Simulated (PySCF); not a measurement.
Run report: C₇H₈O₂, NMR shielding calculation

C₇H₈O₂, computed with GIAO BHandHLYP/6-311G** NMR shielding, non-relativistic, gas phase (PySCF 2.14.0).

The geometry comes from this level: GFN2-xTB. It belongs to a series of runs on one base structure; here: BHandHLYP/6-311G**; aux def2-universal-jkfit. Figures and captions count atoms from 1; the log counts them from 0 in places.

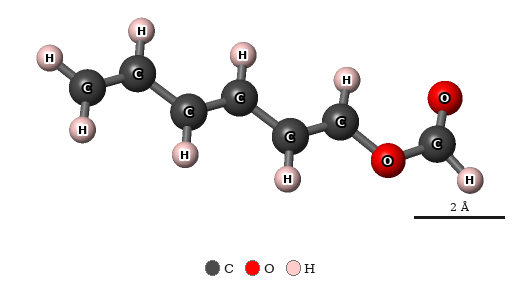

Figure 1. The structure (ball-and-stick view, seen at a tilt).

### Input file
```
{"job": {"kind": "nmr", "xc": "BHandHLYP", "basis": "6-311G**", "pop": true, "scf": {"aux": "def2-universal-jkfit"}}, "charge": 0, "multiplicity": 1}
C     -1.122026     2.325846    -3.404303
C     -0.274803     1.690784    -2.595963
C     -0.688881     0.907125    -1.464194
C      0.164831     0.265305    -0.646661
C     -0.255103    -0.513988     0.480001
C      0.601617    -1.148300     1.285044
O      0.148925    -1.885853     2.356541
C      1.038391    -2.499314     3.129432
O      2.227089    -2.489656     3.004810
H     -2.187672     2.284177    -3.248068
H     -0.782831     2.905995    -4.244847
H      0.791358     1.747751    -2.773508
H     -1.753885     0.845999    -1.280998
H      1.230088     0.324751    -0.827477
H     -1.315349    -0.584887     0.678314
H      1.676308    -1.130053     1.158679
H      0.494947    -3.033651     3.925626
```

The first line tells a small driver script what to run in PySCF; the rest is the geometry in Å.

Command:
```bash
OMP_NUM_THREADS=1 python <driver script> task.json out
```

### What the program printed
```
final grid: 143848 points
cycle   1  E = -421.6489715842  dE =  1.839e+00  |g| = 8.868e-01  |ddm| = 3.436e+00
cycle   2  E = -421.5315568446  dE =  1.174e-01  |g| = 1.238e+00  |ddm| = 1.332e+00
cycle   3  E = -421.8075986496  dE = -2.760e-01  |g| = 1.601e-01  |ddm| = 8.571e-01
cycle   4  E = -421.8114318466  dE = -3.833e-03  |g| = 8.245e-02  |ddm| = 1.352e-01
cycle   5  E = -421.8125939471  dE = -1.162e-03  |g| = 9.887e-03  |ddm| = 5.132e-02
cycle   6  E = -421.8126199544  dE = -2.601e-05  |g| = 4.038e-03  |ddm| = 1.125e-02
cycle   7  E = -421.8126245269  dE = -4.572e-06  |g| = 1.600e-03  |ddm| = 4.499e-03
cycle   8  E = -421.8126252876  dE = -7.607e-07  |g| = 6.533e-04  |ddm| = 1.939e-03
cycle   9  E = -421.8126254172  dE = -1.296e-07  |g| = 1.485e-04  |ddm| = 7.880e-04
cycle  10  E = -421.8126254229  dE = -5.761e-09  |g| = 5.688e-05  |ddm| = 1.877e-04
cycle  11  E = -421.8126254237  dE = -7.653e-10  |g| = 1.600e-05  |ddm| = 6.013e-05
converged SCF energy = -421.8126254237

GIAO shielding tensors (ppm)
atom      isotropic    diamagn.    paramagn.     s11        s22        s33       span
  0 C       66.489     250.695    -184.205    -46.275     81.666    164.076    210.351
  1 C       45.142     252.913    -207.770    -74.797     55.129    155.096    229.893
  2 C       47.215     254.910    -207.695    -57.944     58.620    140.967    198.911
  3 C       54.580     255.947    -201.367    -48.820     60.195    152.364    201.184
  4 C       65.928     255.406    -189.478    -28.009     74.253    151.541    179.550
  5 C       44.620     260.788    -216.167    -61.074     72.878    122.057    183.130
  6 O       99.693     393.401    -293.708    -65.131    133.412    230.798    295.929
  7 C       27.854     241.762    -213.909    -82.330     81.363     84.527    166.857
  8 O     -106.275     402.566    -508.841   -406.077   -237.000    324.253    730.330
  9 H       26.779      30.980      -4.201     23.793     25.970     30.573      6.780
 10 H       26.962      27.869      -0.907     24.485     26.057     30.344      5.860
 11 H       25.564      31.184      -5.620     22.843     24.298     29.551      6.707
 12 H       25.653      35.508      -9.855     22.165     24.290     30.504      8.338
 13 H       25.832      35.423      -9.590     23.190     23.986     30.321      7.131
 14 H       25.839      34.327      -8.488     23.563     23.781     30.174      6.611
 15 H       24.190      36.035     -11.845     20.636     21.816     30.118      9.482
 16 H       24.262      23.823       0.439     19.877     24.808     28.102      8.226
```

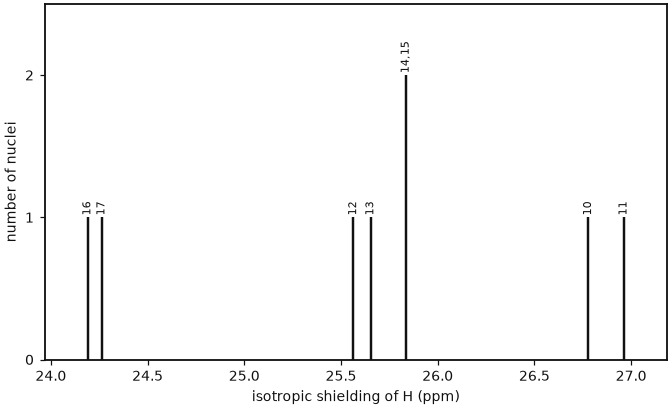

Figure 2. Isotropic shieldings of the hydrogen nuclei in this fixed geometry, labelled by atom number; shielding grows to the right, so chemical shift grows to the left. The least shielded is H16 (24.2 ppm), the most shielded H11 (27.0 ppm).

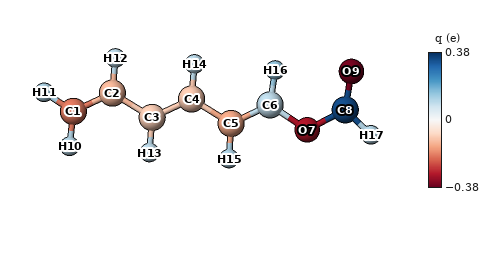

Figure 3. Mulliken charges, as the colour of each atom (ball-and-stick view, seen on its broad side; atoms are numbered from 1 in the order of the input). By element: C −0.20 to +0.34, O −0.36 to −0.30 and H +0.10 to +0.15 e.

### Results in brief

| quantity | value |
| --- | --- |
| outcome | converged |
| total energy | −421.812625 hartree |
| HOMO | −6.88 eV |
| LUMO | −0.46 eV |
| dipole moment | 1.74 D |
| isotropic shielding, C | 27.9 to 66.5 ppm |
| isotropic shielding, O | −106.3 to 99.7 ppm |
| isotropic shielding, H | 24.2 to 27.0 ppm |
| hardware | 1 CPU thread, shared host |
| wall time | 38 s |
| peak memory | 0.8 GiB |

### Remarks

Settings noted for this run: BHandHLYP/6-311G**; aux def2-universal-jkfit.

Hardware used: one thread of Intel Xeon Platinum 8488C. The machine was shared with other jobs.
